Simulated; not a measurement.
# Geometry relaxation of AlH$_{3}$ (charge +1)

System: AlH$_{3}$, charge +1, multiplicity 2.
Method: MP2/aug-cc-pVDZ, UHF.

The geometry was optimised with MP2/aug-cc-pVDZ.

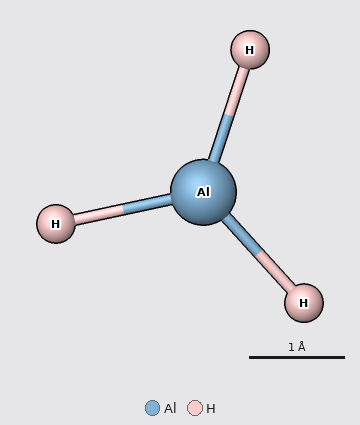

**Figure 1.** The structure as given in the input (ball-and-stick view, seen on its broad side). Sticks mark near contacts.

### Input file
```yaml
crystal:
  periodic: [false, false, false]
  atoms:
    - {symbol: Al, position_ang: [0.013991, -0.015245, -0.005030]}
    - {symbol: H, position_ang: [0.633428, 0.671407, 1.284244]}
    - {symbol: H, position_ang: [-1.341629, -0.832290, 0.105150]}
    - {symbol: H, position_ang: [0.749710, 0.115929, -1.404663]}
basis:
  gaussian:
    orbitals: aug-cc-pVDZ
total_charge: 1
correlation:
  method: mp2
magnetization:
  spin_polarized: true
  initial_magnetization: 1
relax: {}
```

Hardware: 1 thread of Arm Neoverse V1, 24 GiB of memory available, shared host.

Command:
```bash
dft run run.yaml --threads 1 --pin off --max-ram 3480MiB --events-out events.jsonl --progress --plain --runs-dir runs
```

### What the program printed
```
The last accepted step is kept in runs//last_step.txt (removed where the run ends without a failure and the disk answers)
Functional definition: HF
  name "HF"
  exchange = exact_x
  correlation = 0
these checks for a lower state are left out or cut short: cluster_reference
556 factors; integrals over basis functions are off by at most 4.0e-4 eV
mean field evaluation 1: about -6617.9947 eV, gradient 7.6e0 eV
mean field evaluation 2: about -6617.9948 eV, gradient 7.6e0 eV
mean field evaluation 4: about -6618.8890 eV, gradient 1.2e0 eV
mean field evaluation 8: about -6618.9262 eV, gradient 1.1e-2 eV
mean field evaluation 16: about -6618.9097 eV, gradient 6.4e-1 eV
mean field evaluation 32: about -6618.9261 eV, gradient 9.9e-3 eV
mean field -6618.92620194 eV, -243.2410514520 hartree, gradient 8.7e-7 eV, S^2 0.843224; 4 other end points of the search recorded, 0 dependent functions left out
5 core orbitals not correlated: weight in the atoms' cores, before any rotation towards them, 1.000 or more for the frozen orbitals, at most 0.000 for the correlated occupied ones
reference -6618.92620194 eV, -243.2410514520 hartree; 3, 2 occupied and 46, 47 virtual orbitals, 556 factors
second order -1.54119238 eV of doubles, -0.00000000 eV of singles
the calculation of the forces begins
relax step   1: F+E_penalty+E_count = -6620.46739433 eV  Δ(F+E_penalty+E_count) = +0.000e0 eV  max|allowed force component| = 2.838e0 eV/Å  Δτ_max = 0.0000 Å  (247 SCF iters, accepted)
these checks for a lower state are left out or cut short: starts, cluster_reference, orbital_swaps, neighbouring_geometries, increment
556 factors; integrals over basis functions are off by at most 3.9e-4 eV
mean field -6619.57719420 eV, -243.2649749764 hartree, gradient 1.3e-6 eV, S^2 0.830468; 0 other end points of the search recorded, 0 dependent functions left out
5 core orbitals not correlated: weight in the atoms' cores, before any rotation towards them, 1.000 or more for the frozen orbitals, at most 0.000 for the correlated occupied ones
reference -6619.57719420 eV, -243.2649749764 hartree; 3, 2 occupied and 46, 47 virtual orbitals, 556 factors
second order -1.53303019 eV of doubles, -0.00000000 eV of singles
the calculation of the forces begins
mean field evaluation 64: about -6619.5772 eV, gradient 1.3e-6 eV
relax step   2: F+E_penalty+E_count = -6621.11022440 eV  Δ(F+E_penalty+E_count) = -6.428e-1 eV  max|allowed force component| = 4.936e-1 eV/Å  Δτ_max = 0.1954 Å  (34 SCF iters, accepted)
these checks for a lower state are left out or cut short: starts, cluster_reference, orbital_swaps, neighbouring_geometries, increment
556 factors; integrals over basis functions are off by at most 3.8e-4 eV
mean field -6619.76928339 eV, -243.2720341237 hartree, gradient 1.2e-6 eV, S^2 0.810739; 0 other end points of the search recorded, 0 dependent functions left out
5 core orbitals not correlated: weight in the atoms' cores, before any rotation towards them, 1.000 or more for the frozen orbitals, at most 0.000 for the correlated occupied ones
reference -6619.76928339 eV, -243.2720341237 hartree; 3, 2 occupied and 46, 47 virtual orbitals, 556 factors
second order -1.55458318 eV of doubles, -0.00000000 eV of singles
the calculation of the forces begins
relax step   3: F+E_penalty+E_count = -6621.32386657 eV  Δ(F+E_penalty+E_count) = -2.136e-1 eV  max|allowed force component| = 5.125e-1 eV/Å  Δτ_max = 0.1927 Å  (34 SCF iters, accepted)
these checks for a lower state are left out or cut short: starts, cluster_reference, orbital_swaps, neighbouring_geometries, increment
556 factors; integrals over basis functions are off by at most 1.2e-3 eV
mean field -6619.82656595 eV, -243.2741392190 hartree, gradient 2.3e-6 eV, S^2 0.788516; 0 other end points of the search recorded, 0 dependent functions left out
5 core orbitals not correlated: weight in the atoms' cores, before any rotation towards them, 1.000 or more for the frozen orbitals, at most 0.000 for the correlated occupied ones
reference -6619.82656595 eV, -243.2741392190 hartree; 3, 2 occupied and 46, 47 virtual orbitals, 556 factors
second order -1.59847019 eV of doubles, -0.00000000 eV of singles
the calculation of the forces begins
relax step   4: F+E_penalty+E_count = -6621.42503614 eV  Δ(F+E_penalty+E_count) = -1.012e-1 eV  max|allowed force component| = 4.971e-1 eV/Å  Δτ_max = 0.1952 Å  (31 SCF iters, accepted)
these checks for a lower state are left out or cut short: starts, cluster_reference, orbital_swaps, neighbouring_geometries, increment
556 factors; integrals over basis functions are off by at most 1.6e-3 eV
mean field -6619.82204470 eV, -243.2739730660 hartree, gradient 2.5e-6 eV, S^2 0.782275; 0 other end points of the search recorded, 0 dependent functions left out
5 core orbitals not correlated: weight in the atoms' cores, before any rotation towards them, 1.000 or more for the frozen orbitals, at most 0.000 for the correlated occupied ones
reference -6619.82204470 eV, -243.2739730660 hartree; 3, 2 occupied and 46, 47 virtual orbitals, 556 factors
second order -1.61405733 eV of doubles, -0.00000000 eV of singles
the calculation of the forces begins
relax step   5: F+E_penalty+E_count = -6621.43610202 eV  Δ(F+E_penalty+E_count) = -1.107e-2 eV  max|allowed force component| = 1.833e-1 eV/Å  Δτ_max = 0.0456 Å  (28 SCF iters, accepted)
these checks for a lower state are left out or cut short: starts, cluster_reference, orbital_swaps, neighbouring_geometries, increment
556 factors; integrals over basis functions are off by at most 1.6e-3 eV
mean field -6619.82433165 eV, -243.2740571102 hartree, gradient 1.4e-6 eV, S^2 0.781924; 0 other end points of the search recorded, 0 dependent functions left out
5 core orbitals not correlated: weight in the atoms' cores, before any rotation towards them, 1.000 or more for the frozen orbitals, at most 0.000 for the correlated occupied ones
reference -6619.82433165 eV, -243.2740571102 hartree; 3, 2 occupied and 46, 47 virtual orbitals, 556 factors
second order -1.61329620 eV of doubles, -0.00000000 eV of singles
the calculation of the forces begins
relax step   6: F+E_penalty+E_count = -6621.43762785 eV  Δ(F+E_penalty+E_count) = -1.526e-3 eV  max|allowed force component| = 1.524e-2 eV/Å  Δτ_max = 0.0078 Å  (25 SCF iters, accepted)
these checks for a lower state are left out or cut short: starts, cluster_reference, orbital_swaps, neighbouring_geometries, increment
556 factors; integrals over basis functions are off by at most 1.6e-3 eV
mean field evaluation 96: about -6619.8245 eV, gradient 1.7e-2 eV
mean field -6619.82450827 eV, -243.2740636007 hartree, gradient 3.3e-6 eV, S^2 0.781922; 0 other end points of the search recorded, 0 dependent functions left out
5 core orbitals not correlated: weight in the atoms' cores, before any rotation towards them, 1.000 or more for the frozen orbitals, at most 0.000 for the correlated occupied ones
reference -6619.82450827 eV, -243.2740636007 hartree; 3, 2 occupied and 46, 47 virtual orbitals, 556 factors
second order -1.61313167 eV of doubles, -0.00000000 eV of singles
the calculation of the forces begins
relax step   7: F+E_penalty+E_count = -6621.43763994 eV  Δ(F+E_penalty+E_count) = -1.208e-5 eV  max|allowed force component| = 4.504e-3 eV/Å  Δτ_max = 0.0009 Å  (21 SCF iters, accepted)
```

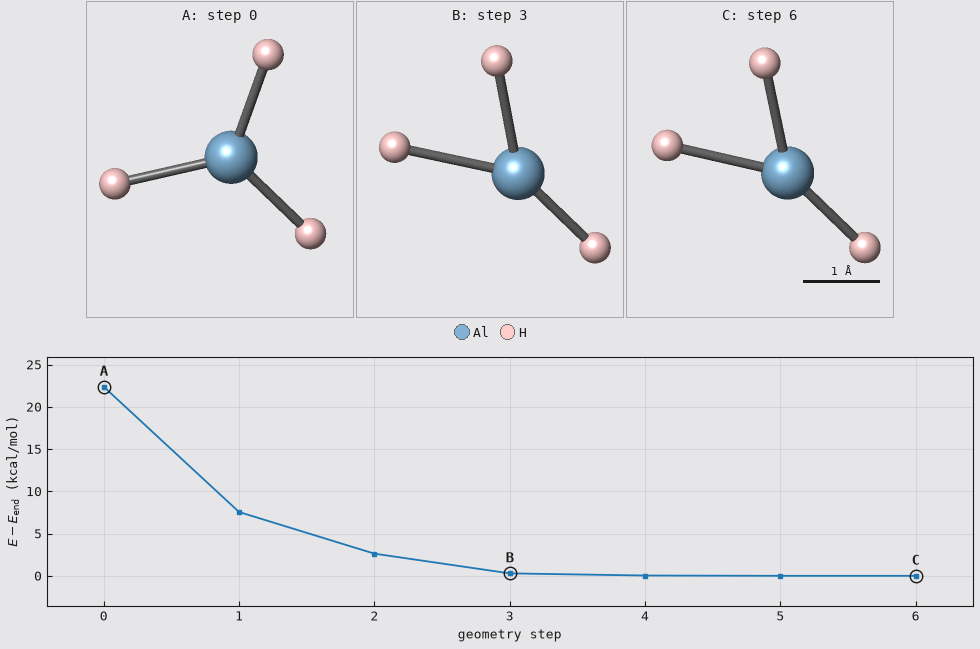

**Figure 2.** Frames of the relaxation (ball-and-stick view, seen at a tilt) above the curves, on which the letters mark them (the first geometry is step 0 here and step 1 in the log).

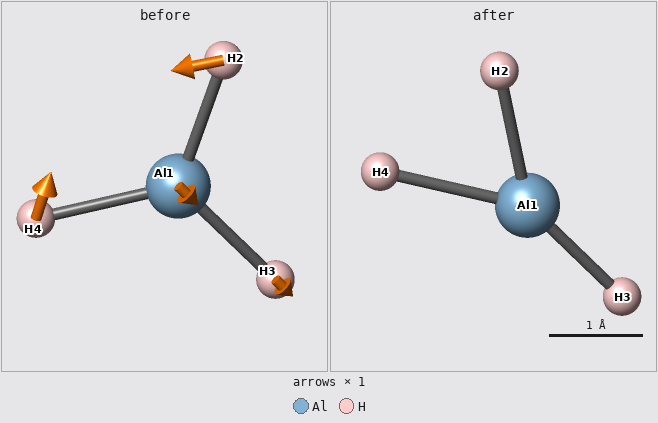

**Figure 3.** Before (left) and after (right) the relaxation, at one scale (ball-and-stick view, seen at a tilt). The orange arrows give the displacements, at true length. Over 6 geometry steps the energy falls by 22.4 kcal/mol. Largest force component: 2.8 eV/Å at the start, 0.0045 eV/Å at the end. The largest moves after the best rigid fit, 0.59 Å, are those of H2 and H4. By element the largest moves are H 0.59 Å, Al 0.33 Å. Distances before and after: Al1–H4 1.587 → 1.677 Å, Al1–H2 1.587 → 1.675 Å, Al1–H3 1.587 → 1.548 Å. Among the angles that change: H2–Al1–H4 120.0° → 62.9°, H2–Al1–H3 120.0° → 148.7°, H3–Al1–H4 120.0° → 148.4°. (Atoms are counted from 1 in the order of the input.)

```
these checks for a lower state are left out or cut short: cluster_reference
556 factors; integrals over basis functions are off by at most 1.6e-3 eV
mean field -6619.82450827 eV, -243.2740636007 hartree, gradient 3.3e-6 eV, S^2 0.781922; 1 other end points of the search recorded, 0 dependent functions left out
5 core orbitals not correlated: weight in the atoms' cores, before any rotation towards them, 1.000 or more for the frozen orbitals, at most 0.000 for the correlated occupied ones
reference -6619.82450827 eV, -243.2740636007 hartree; 3, 2 occupied and 46, 47 virtual orbitals, 556 factors
second order -1.61313167 eV of doubles, -0.00000000 eV of singles
the calculation of the forces begins
Total energy: -6621.43763994 eV, -243.3333450961 hartree
Atom 0 at    -0.266179    -0.183581     0.019165 Å, force    -0.004027    -0.002736    -0.000992 eV/Å
Atom 1 at     0.918008     0.729130     0.773661 Å, force     0.000258     0.000247     0.000370 eV/Å
Atom 2 at    -1.588233    -0.981299     0.124466 Å, force     0.004504     0.002788    -0.000059 eV/Å
Atom 3 at     0.991904     0.375551    -0.937591 Å, force    -0.000735    -0.000298     0.000680 eV/Å
Dipole moment:     0.110939     0.066834    -0.009288 e Å
Checks for a lower state left out: cluster_reference
```

### Trajectory as extended XYZ (Å, eV, eV/Å), 7 frames, from step=1 to step=7
```
4
Properties=species:S:1:pos:R:3:forces:R:3 step=1 energy=-6620.46739
Al    0.0140   -0.0152   -0.0050   -2.8378  -1.7090   0.2379
H     0.6334    0.6714    1.2842    1.2010   0.8964   0.6396
H    -1.3416   -0.8323    0.1051    0.3704   0.2223  -0.0317
H     0.7497    0.1159   -1.4047    1.2664   0.5902  -0.8459
4
Properties=species:S:1:pos:R:3:forces:R:3 step=2 energy=-6621.11022
Al   -0.1458   -0.1114    0.0083   -0.4452  -0.2659   0.0458
H     0.7801    0.7365    1.1728    0.2878   0.0637  -0.4936
H    -1.4661   -0.9075    0.1149   -0.0949  -0.0577   0.0063
H     0.8873    0.2221   -1.3163    0.2523   0.2599   0.4415
4
Properties=species:S:1:pos:R:3:forces:R:3 step=3 energy=-6621.32387
Al   -0.2299   -0.1618    0.0158    0.4062   0.2473  -0.0235
H     0.8669    0.7505    1.0013   -0.0834  -0.1696  -0.5040
H    -1.5414   -0.9530    0.1207   -0.2028  -0.1227   0.0150
H     0.9599    0.3042   -1.1581   -0.1200   0.0450   0.5125
4
Properties=species:S:1:pos:R:3:forces:R:3 step=4 energy=-6621.42504
Al   -0.2742   -0.1883    0.0202    0.4971   0.3001  -0.0390
H     0.9218    0.7409    0.8142   -0.1998  -0.1656  -0.1768
H    -1.5911   -0.9831    0.1245   -0.0837  -0.0505   0.0067
H     0.9991    0.3703   -0.9792   -0.2136  -0.0840   0.2092
4
Properties=species:S:1:pos:R:3:forces:R:3 step=5 energy=-6621.43610
Al   -0.2728   -0.1875    0.0200    0.1833   0.1102  -0.0163
H     0.9246    0.7323    0.7695   -0.0903  -0.0623  -0.0261
H    -1.5946   -0.9852    0.1248    0.0009   0.0006   0.0003
H     0.9983    0.3802   -0.9347   -0.0939  -0.0485   0.0422
4
Properties=species:S:1:pos:R:3:forces:R:3 step=6 energy=-6621.43763
Al   -0.2663   -0.1836    0.0193   -0.0078  -0.0050  -0.0008
H     0.9185    0.7293    0.7732   -0.0032  -0.0020   0.0000
H    -1.5890   -0.9818    0.1245    0.0152   0.0093  -0.0009
H     0.9923    0.3759   -0.9373   -0.0043  -0.0023   0.0017
4
Properties=species:S:1:pos:R:3:forces:R:3 step=7 energy=-6621.43764
Al   -0.2662   -0.1836    0.0192   -0.0040  -0.0027  -0.0010
H     0.9180    0.7291    0.7737    0.0003   0.0002   0.0004
H    -1.5882   -0.9813    0.1245    0.0045   0.0028  -0.0001
H     0.9919    0.3756   -0.9376   -0.0007  -0.0003   0.0007
```

### Results in brief

| quantity | value |
| --- | --- |
| outcome | converged |
| total energy | −243.333345 hartree |
| SCF energy | −243.274064 hartree |
| MP2 energy | −243.333345 hartree |
| correlation energy | −0.059281 hartree |
| basis functions | 54 |
| largest force | 0.005 eV/Å |
| ⟨S²⟩ | 0.782 |
| SCF solution under orbital rotations | stable |
| wall time | 6.6 s |
| peak memory | 0.11 GiB |
